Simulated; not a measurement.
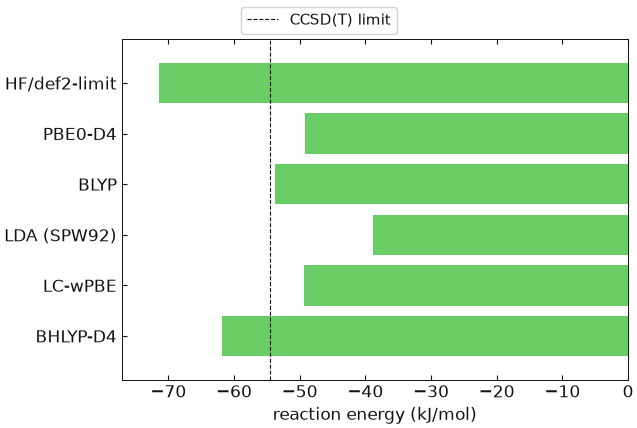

Electronic reaction energy of C₂H₉NSi (CN(C)[SiH3]) + GeSiH₄O₂ ([OH][Ge][O][SiH3]) [singlet] → GeSi₂H₆O₂ ([SiH3][O][Ge][O][SiH3]) [singlet] + C₂H₇N (CNC) (SMILES in brackets) at several levels (functionals in def2-TZVPP unless a basis is named), isolated molecules at PBE0-D4 triple-zeta geometries, minima by their frequencies, no zero-point or thermal terms. The line is frozen-core CCSD(T) at the basis limit (MP2 extrapolated from triple and quadruple zeta, plus CCSD(T) less MP2 in a smaller set). No dispersion term is added to BLYP and LC-wPBE.

What do zero-point energy and temperature add?

Zero-point change 3.2 kJ/mol; at 298.15 K and 1 bar the CCSD(T) limit plus thermal terms gives an enthalpy of reaction of −50.9 and a free energy of −52.1 kJ/mol (harmonic PBE0-D4 modes, ideal gas).

Give the values.

| level | kJ/mol | less CCSD(T) limit |
| --- | --- | --- |
| HF/def2-limit | −71.4 | −16.9 |
| PBE0-D4 | −49.2 | 5.2 |
| BLYP | −53.7 | 0.8 |
| LDA (SPW92) | −38.8 | 15.6 |
| LC-wPBE | −49.4 | 5.1 |
| BHLYP-D4 | −61.8 | −7.4 |
| CCSD(T) limit | −54.5 | 0.0 |

Caveats: no scalar relativity up to krypton; outer-core shells are correlated without core-valence functions, which makes the correlated values less sure; one conformer of each flexible molecule.
